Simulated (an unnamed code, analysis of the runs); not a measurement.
# Scatterers in a linear Ag chain, part 3 of 6

Wanted: T(E), conductance and thermopower of the chain with each of a few defects.

unnamed code; DFT PBE, plane waves, PAW; relaxation of a chain's period (the session's first sound run).

So far, channels at the energy nearest the Fermi level, one spin: step 3 (the wire at its relaxed period) 1.

## (5) The open system, 13 atoms, spin none, defect F placed at the side, top site

This step: DFT PBE, plane waves, PAW; transmission of a junction in a chain (unnamed code).

The cell is now read as a scatterer between two semi-infinite leads, named by two sites one period apart. The scattering states in its self-consistent potential are matched to the leads' states at each energy. One point across is taken, as for a wire in vacuum.

Input file input.yaml:

```yaml
crystal:
  lattice:
    - [7.5, 0.0, 0.0]
    - [0.0, 7.5, 0.0]
    - [0.0, 0.0, 31.8372231622]
  atoms:
    - { symbol: Ag, position: [0.5, 0.5, 0.0] }
    - { symbol: Ag, position: [0.5, 0.5, 0.083333333] }
    - { symbol: Ag, position: [0.5, 0.5, 0.166666667] }
    - { symbol: Ag, position: [0.5, 0.5, 0.25] }
    - { symbol: Ag, position: [0.5, 0.4834226044, 0.3428565019] }
    - { symbol: Ag, position: [0.5, 0.54260526, 0.4282588506] }
    - { symbol: Ag, position: [0.5, 0.3122253768, 0.5] }
    - { symbol: Ag, position: [0.5, 0.54260526, 0.5717411494] }
    - { symbol: Ag, position: [0.5, 0.4834226044, 0.6571434981] }
    - { symbol: Ag, position: [0.5, 0.5, 0.75] }
    - { symbol: Ag, position: [0.5, 0.5, 0.833333333] }
    - { symbol: Ag, position: [0.5, 0.5, 0.916666667] }
    - { symbol: F, position: [0.5, 0.6174306511, 0.5] }
kpoints:
  mp_grid: { grid: [1, 1, 4] }
scf:
  occupations: { method: fermi_dirac, width: 0.05 }
hamiltonian:
  xc: pbe
output:
  transmission:
    e_range: [-2, 2]
    de: 0.035
    kmesh: [1, 1]
    reduced_basis: true
    leads: [[11, 0]]
  dos: { projected: true, e_range: [-4, 3] }
  write_potential: true
  write_density: true
  volumetric_format: npy
  elf: true
```

Launch:

```bash
$ dft run input.yaml --threads 4 --pin off --max-ram 8192MiB --backend cpu --events-out ev --progress --plain --runs-dir out
```

Numbers of over 12 decimals in the logs are rounded to 6 here.

Log:

```text
[...]
Crystal: 13 atoms, lattice volume = 1790.844 Å³
Basis set: ecut = 420 eV, 35075 PW (Γ)
Bands: 141, of which v1, the nominal top of the filled ones, is band 118 counted from 1 (117 counted from 0)
Symmetry: 4 space group operations
[...]
k-points: 3 of 4
[...]
SCF iter   1: F=—  HF=-91878.468293 eV  |F-HF|=—  |Δ(HF+E_count)|=         —  Δρ=1.60e-3  dr2=1.76e-1  ethr=1.77e-3  ⟨swp⟩=7.7  Hψ=1864  notcnv=0  defer=4
[...]
SCF iter   8: F=-91878.477566 eV  HF=-91878.477566 eV  |F-HF|=7.05e-8  |Δ(HF+E_count)|=   2.53e-6  Δρ=2.35e-6  dr2=9.62e-8  ethr=4.26e-11  ⟨swp⟩=11.0  Hψ=1774  notcnv=0
SCF 1 converged in 8 iterations: F = -91878.477566 eV  dr2 = 9.62e-8
[...]
transmission: 40 of 240 steps passed
transmission: 80 of 240 steps passed
[...]
transmission: 240 of 240 steps passed
WARN: The output density's exchange-correlation potential varies sharply where the density is thin. Do not read a vacuum level from v_tot or v_xc, or from such a field of the output density. On a cell that repeats whose density bears no net charge and no dipole along the vacuum's axis use v_es (v_loc + v_h of the components); under efield.dipole_correction with no amplitude use v_es + v_field, which holds any externa [...]
SCF converged after 8 iterations
Free energy (F): -91878.477566 eV
[...]
Internal energy: -91878.427425 eV  (E = F + TS)
E sigma→0 (E₀):  -91878.452496 eV
Entropy (-TS):   -0.050141 eV (-3.857 meV/atom)
Fermi energy:    -2.515476 eV
[...]
--- Band table (eV) ---
  k-point 0: bands = [... 114 lower, -3.3218, -3.0581, -2.9676, -2.3855, -2.2286, -1.3797, -1.1407, -0.2209, ... 19 higher]
  k-point 1: bands = [... 114 lower, -3.2966, -3.1288, -2.8790, -2.5178, -2.0671, -1.5667, -0.9627, -0.3114, ... 19 higher]
  k-point 2: bands = [... 114 lower, -3.2579, -3.1888, -2.7878, -2.6309, -1.8384, -1.8120, -0.8130, -0.4250, ... 19 higher]
--- Transmission ---
  basis      : 497 plane waves across, 40 finite elements along
  points     : 1, standing for a mesh of 1 x 1
  unconverged: the k-mesh may be too coarse, since an axis without vacuum has one point: set a kmesh with more there, and mesh_tolerance
[...]
crystal 0  : Ag1, at the sites [11, 0], period 2.6531 Å, over 18.57 Å; its Hamiltonian steps by up to 21.4 meV
[...]
filled         : 3.4 meV under the level at which it is neutral
    channels       : 1.000000e0 a spin
[...]
junction   : crystal 0 to crystal 0, 0.63 to 29.81 Å
    transmission   : 6.108308e-1 a spin
    error estimate : 6.902989e-5 a spin from the reduction of the transverse basis, at the most 8.254695e-4 at -1.860000 eV
    conductance    : 8.4700e13 S/m² at 300 K (8.4747e13 on every other energy)
    error estimate : 0.1 % from the energy spacing and 0.0 % from band edges of the leads and from resonances (wavevectors taken as independent; lower de), 0.0 % from the reduction of the transverse basis, 2.1 % from the steps of its leads' Hamiltonians or their offsets (lay more layers), 0.2 % from the distance to neutral
    resistance     : 4.5466e-3 Ω µm² beyond half of each lead's own
```

Wall time 41 s (4 threads of Arm Neoverse V2, shared host); peak memory 2.9 GiB; 2.6 min of CPU time.

This step gave:

```
energy at zero smearing                                      : -91878.4525 eV
transmission at the energy nearest the Fermi level, one spin : 0.6108
step of the lead's Hamiltonian                               : 21.4 meV
conductance of the junction                                  : 0.6149 G₀
```

The transmission, one spin by energy, zero at the Fermi level:

| energy (eV) | transmission, one spin |
| --- | --- |
| -2.0000 | 0.414 |
| -1.8600 | 0.843 |
| -1.7550 | 0.00321 |
| -1.5100 | 0 |
| -1.2650 | 0 |
| -0.9850 | 0.00676 |
| -0.7400 | 0.547 |
| -0.6000 | 0.741 |
| -0.4950 | 0.710 |
| -0.2500 | 0.608 |
| -0.0050 | 0.611 |
| 0.2400 | 0.750 |
| 0.4850 | 0.952 |
| 0.6250 | 1.000 |
| 0.7650 | 0.965 |
| 1.0100 | 0.809 |
| 1.2550 | 0.661 |
| 1.5000 | 0.545 |
| 1.7450 | 0.432 |

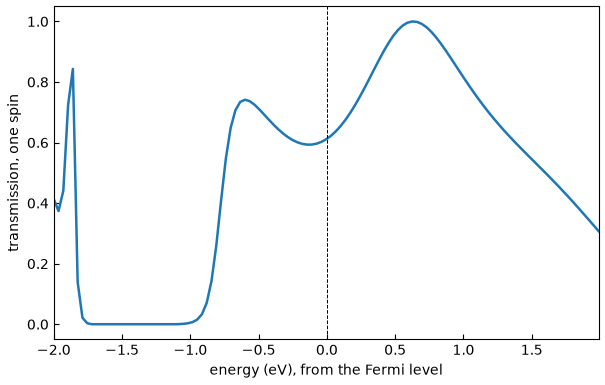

Transmission, one spin against energy.

Table of open channels of the lead, one spin by energy, zero at the Fermi level:

| energy (eV) | open channels of the lead, one spin |
| --- | --- |
| -2.000 | 3 |
| -1.510 | 0 |
| -0.985 | 1 |
| -0.495 | 1 |
| -0.005 | 1 |
| 0.485 | 1 |
| 1.010 | 1 |
| 1.500 | 1 |

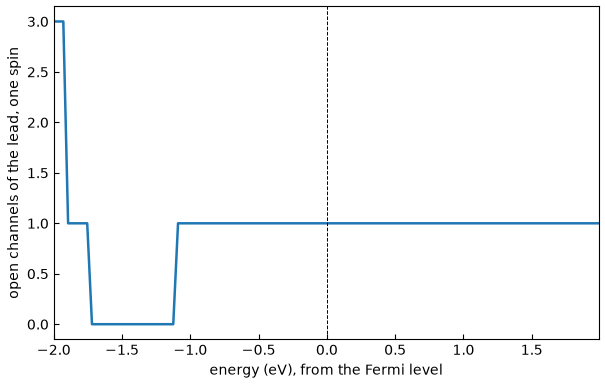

Open channels of the lead, one spin, plotted against energy.

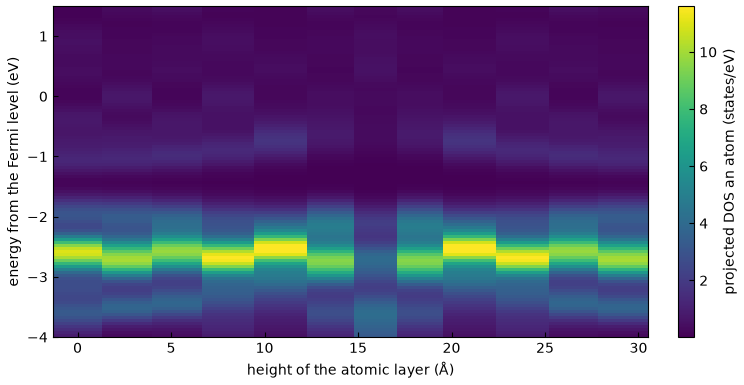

Projected DOS an atom over height of the atomic layer and energy from the Fermi level. Layers: Ag Ag Ag Ag Ag Ag AgF Ag Ag Ag Ag Ag (hydrogen named only where alone); broadened by a Gaussian of 0.15 eV, since few k-points sample the long cell.

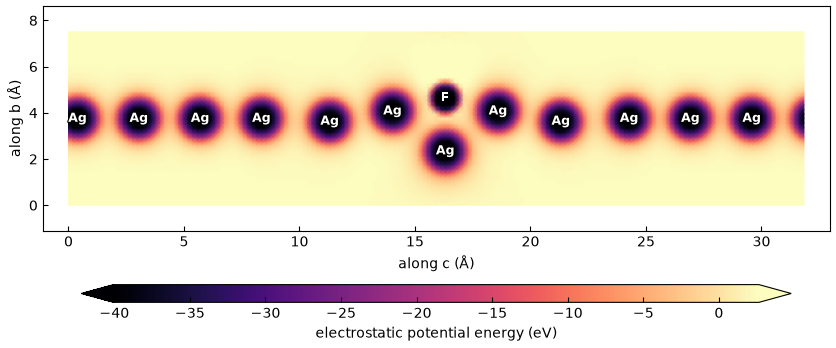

Electrostatic potential energy in the cb plane at fractional x = 0.500, with atoms of Ag and F within 0.2 Å of it. With pseudopotentials it is smooth inside the atoms' cores, unlike the true potential.

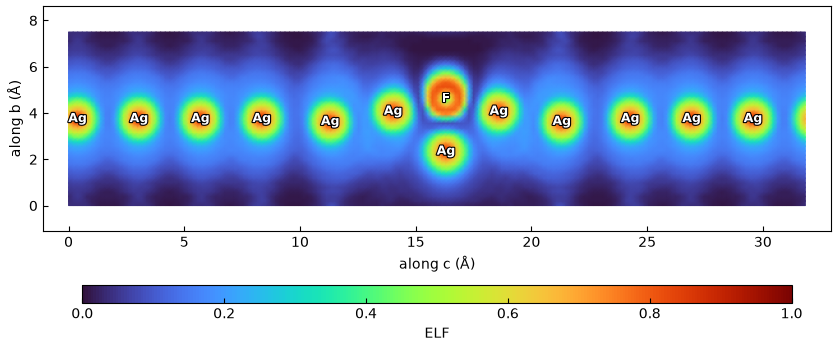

ELF in the cb plane at fractional x = 0.500, with atoms of Ag and F within 0.2 Å of it. It is the smooth field of the valence electrons, not physical close to the nuclei.

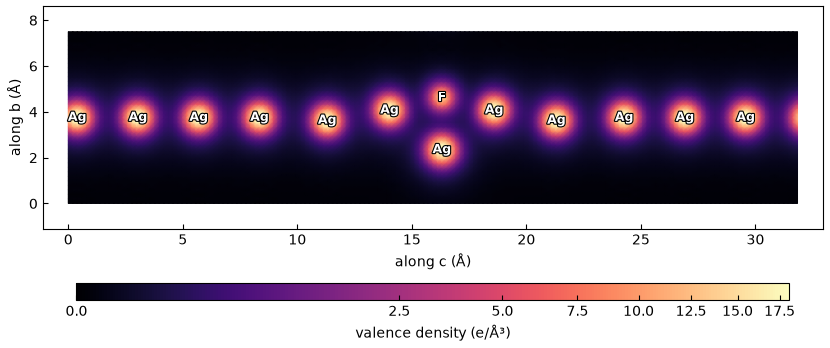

Valence density in the cb plane at fractional x = 0.500, with atoms of Ag and F within 0.2 Å of it. It is the smooth field of the valence electrons, not physical close to the nuclei. The colour scale is stretched toward low values.

By hand: the program gives 8.4700 × 10^13 S/m² over the cell's cross-section of 56.25 Å² = 5.625 × 10^-19 m², so one cell conducts 4.764 × 10^-5 S. Divided by G0 = 2e²/h = 7.748 × 10^-5 S this is 0.615 G0, a resistance of 21.0 kΩ.

The conductance is 0.615 G₀, with 1 channel a spin open in the lead. The lead's Hamiltonian steps by 21.4 meV, which the program lets pass, though it counts in the error estimate.

## (6) Landauer integrals, 13 atoms

This step: Landauer integrals over the computed T(E), interpolated linearly between its energies (analysis of the runs above).

Conductance and thermopower are moments of T(E) over the thermal window; sliding the window along E stands for a gate that leaves T(E) rigid.

This step gave:

```
conductance at 300 K, interpolated from T(E) : 0.6151 G₀
thermopower at 300 K                         : -3.589 μV/K
Lorenz number over L0                        : 1.012
```

T(E) held rigid; rough near sharp steps of T(E). The conductance at 300 K by shift of the leads' level:

| shift of the leads' level (eV) | conductance at 300 K (G₀) |
| --- | --- |
| -1.00 | 0.00907 |
| -0.85 | 0.164 |
| -0.70 | 0.624 |
| -0.55 | 0.726 |
| -0.40 | 0.664 |
| -0.20 | 0.601 |
| -0.05 | 0.603 |
| 0.10 | 0.657 |
| 0.25 | 0.760 |
| 0.40 | 0.887 |
| 0.55 | 0.979 |
| 0.70 | 0.986 |
| 0.85 | 0.916 |
| 1.05 | 0.783 |
| 1.20 | 0.692 |
| 1.35 | 0.614 |
| 1.50 | 0.545 |
| 1.65 | 0.477 |

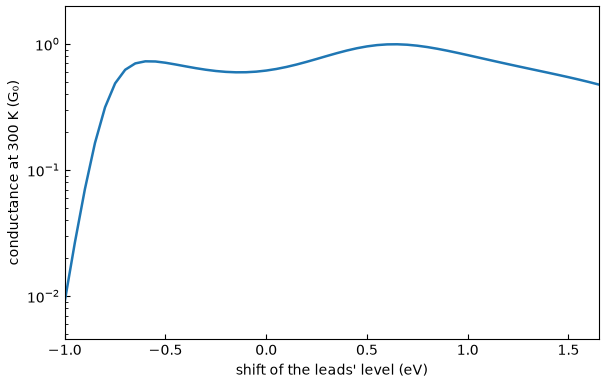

Conductance at 300 K, plotted against shift of the leads' level.

T(E) held rigid; rough near sharp steps of T(E). The thermopower at 300 K by shift of the leads' level:

| shift of the leads' level (eV) | thermopower at 300 K (μV/K) |
| --- | --- |
| -1.00 | -193 |
| -0.75 | -46.8 |
| -0.50 | 3.97 |
| -0.25 | 2.88 |
| 0.00 | -3.59 |
| 0.25 | -7.78 |
| 0.50 | -4.19 |
| 0.75 | 3.12 |
| 1.00 | 6.01 |
| 1.25 | 5.82 |
| 1.50 | 6.08 |

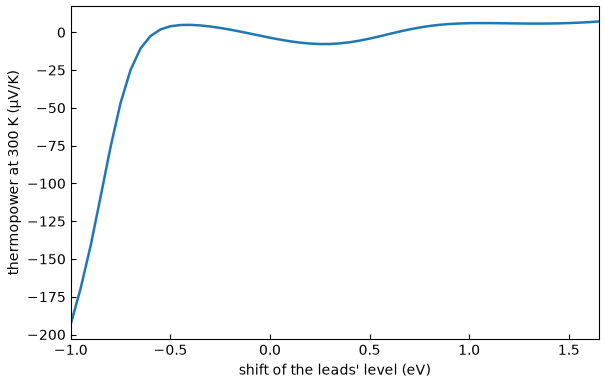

Thermopower at 300 K against shift of the leads' level.

The two levels move by half the bias each and T(E) is held rigid. Current from the zero-bias T(E) against bias:

| bias (V) | current from the zero-bias T(E) (μA) |
| --- | --- |
| 0.000 | 0 |
| 0.100 | 4.77 |
| 0.200 | 9.59 |
| 0.300 | 14.5 |
| 0.400 | 19.5 |
| 0.500 | 24.8 |
| 0.600 | 30.2 |
| 0.700 | 35.8 |
| 0.800 | 41.7 |
| 0.900 | 47.8 |
| 1.000 | 54.2 |
| 1.100 | 60.7 |
| 1.200 | 67.4 |
| 1.300 | 74.0 |
| 1.400 | 80.4 |
| 1.500 | 86.4 |
| 1.600 | 91.6 |
| 1.700 | 96.2 |
| 1.800 | 100 |
| 1.900 | 104 |
| 2.000 | 107 |

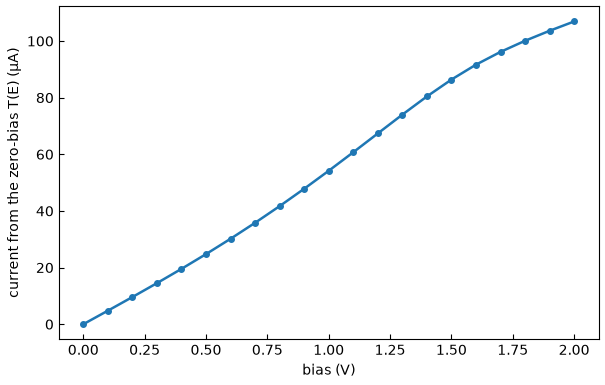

Current from the zero-bias T(E) against bias.

By hand, Mott's formula: S = −(π²k²T/3e) d ln T/dE, and π²k²T/3e = 7.33 μV/K × eV at 300 K. The computed T is 0.596 at -0.075 eV and 0.637 at +0.065 eV, so d ln T/dE ≈ 0.470 per eV and S ≈ -3.44 μV/K, against -3.59 from the integrals.

The thermopower is -3.59 μV/K. The Lorenz ratio is 1.01, where the Wiedemann-Franz law gives 1. Moving the level by up to 0.1 eV either way gives -5.9 to -0.87 μV/K.

[end of part 3 of 6]

[Logs are printed without paths, hosts, clocks, repeated set-up lines and the standing remarks that a program may print on its own settings, such as how far it seeks lower states.]

[Hosts, paths, dates, database ids (printed as entryN), source tags and the programs' standing remarks are cut or masked in the printed files.]
